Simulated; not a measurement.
## Electronic structure of C$_{2}$H$_{6}$Cl$_{3}$FMoO$_{2}$ (SMILES C[O][Mo]([F])([Cl])([Cl])([Cl])[O]C) in real space

```tsv
atom	x (Å)	y (Å)	z (Å)
C	-1.9755	0.1958	-1.9517
O	-1.2134	0.0020	-0.8027
Mo	0.3352	0.5483	-0.0327
F	-0.3991	1.0168	1.6282
Cl	1.3058	0.0459	-2.0723
Cl	-0.2399	2.7060	-0.6487
Cl	2.3986	1.3952	0.5922
O	0.7736	-0.9933	0.8214
C	1.2729	-1.3632	2.0706
H	-1.3777	-0.1132	-2.8170
H	-2.8833	-0.4047	-1.8787
H	-2.2171	1.2607	-2.0384
H	0.6548	-0.8993	2.8463
H	2.3015	-0.9971	2.1593
H	1.2416	-2.4505	2.1536
```

Geometry: PBE0-D4/def2-TZVP; core potentials replace the inner electrons of Mo.

All numbers below come from RKS PBE0-D4/def2-TZVPP.

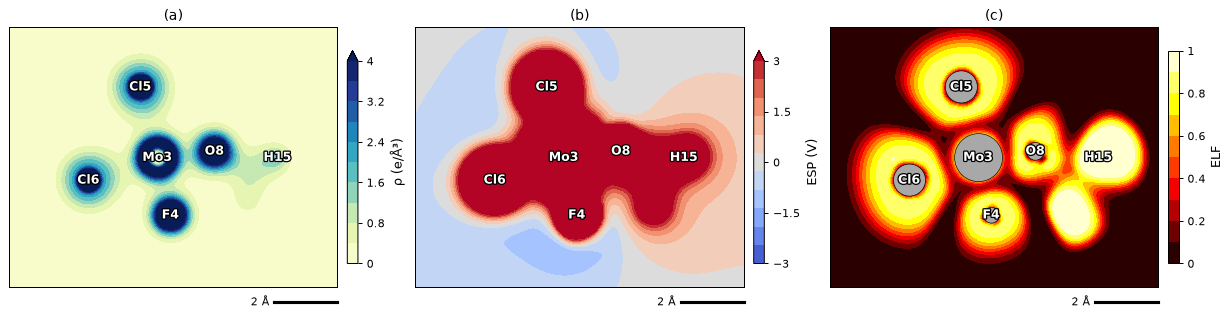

Figure 1. (a) electron density; (b) electrostatic potential; (c) ELF on the plane of atoms F4, Mo3 and O8. Grey discs cover the atomic cores in the ELF map.

What does the map show?

The plane passes through Mo, F, Cl, O and H nuclei.
Mo–O (1.82 Å): ρ is about 1.3 e/Å³ halfway; the ELF peaks at about 0.80 in the valence shell of O, 0.5 Å from its nucleus, and drops to about 0.30 between the two atoms.
Mo–F (1.88 Å): ρ at the midpoint is about 1.1 e/Å³; the ELF peaks at about 0.85 in the valence shell of F, 0.5 Å from its nucleus, and drops to about 0.25 between the two atoms.
Mo–Cl (2.31 Å): ρ is about 0.68 e/Å³ halfway; the ELF peaks at about 0.85 in the valence shell of Cl, 0.8 Å from its nucleus, and is about 0.40 at the midpoint.
In this plane, outside the dense part of the molecule, the potential is most negative (−1.2 V) near F4.

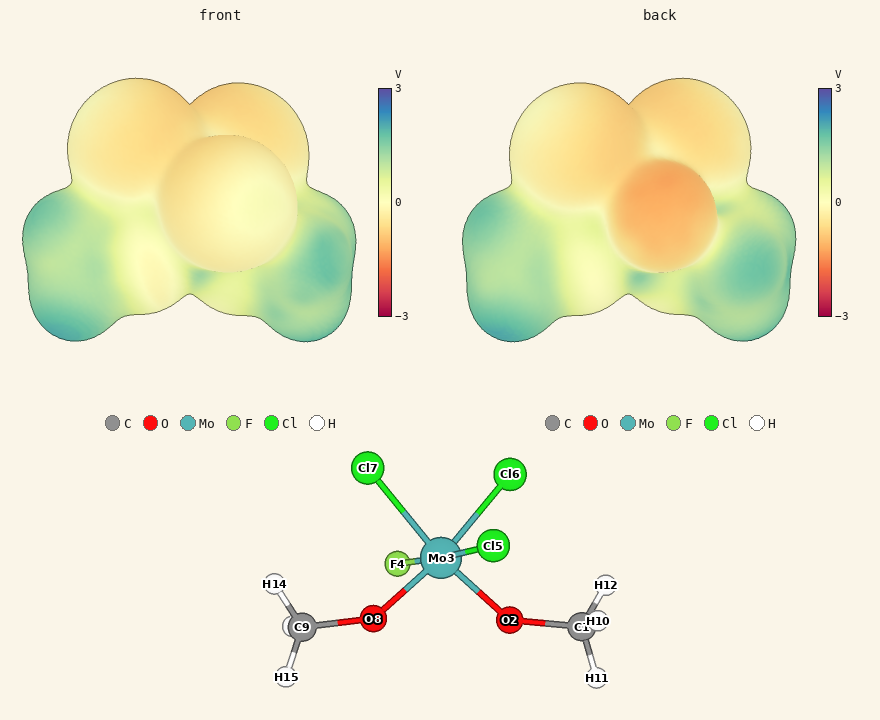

Figure 2. The electrostatic potential painted on the density surface at 0.004 e/bohr³, seen from the front and from behind; red is negative and blue positive. The bare structure is drawn below in the same view.

Describe the electrostatic potential map.

The most negative region (about −1.2 V) lies over F4, the most positive (about +2.0 V) over H11 and H15.

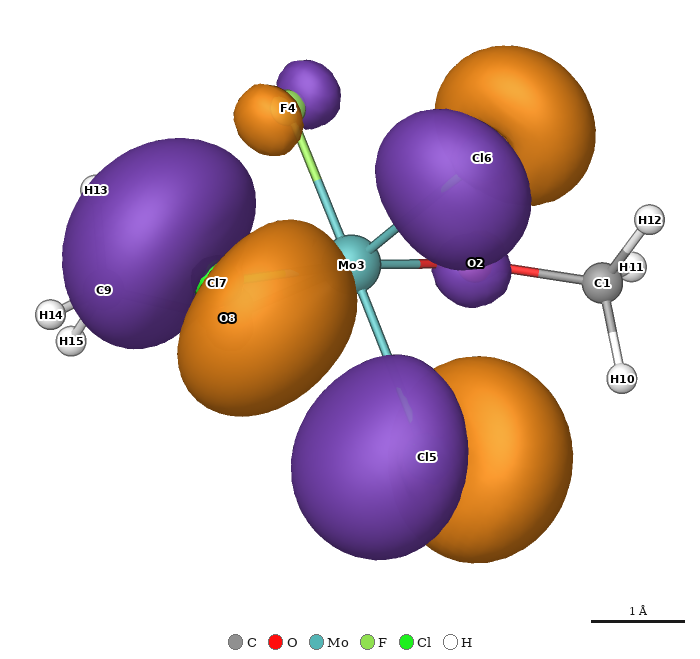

Figure 3. The HOMO−1 at ±0.08 Å⁻³ᐟ² (orange and purple are the two phases), seen from one side.

Where does this orbital lie, and at what energy?

Its weight (Hirshfeld) is mainly on Cl7 (about 45 %), Cl5 (about 35 %) and Cl6 (about 15 %); largely a combination of lone pairs on Cl7, Cl5 and Cl6. Its energy is −8.53 eV.

Cost: the PBE0-D4/def2-TZVPP single point behind this (15 atoms in its input) needed 3.8 s of wall time on one NVIDIA H100 GPU, with 4 threads of AMD EPYC 7R13. The command was `dft run in.yaml --threads 4 --pin off --events-out ev --progress --plain --max-ram 46080MiB --backend cuda --devices 0, --max-vram 37GiB`. The host and GPU were shared, and the program was a development build.
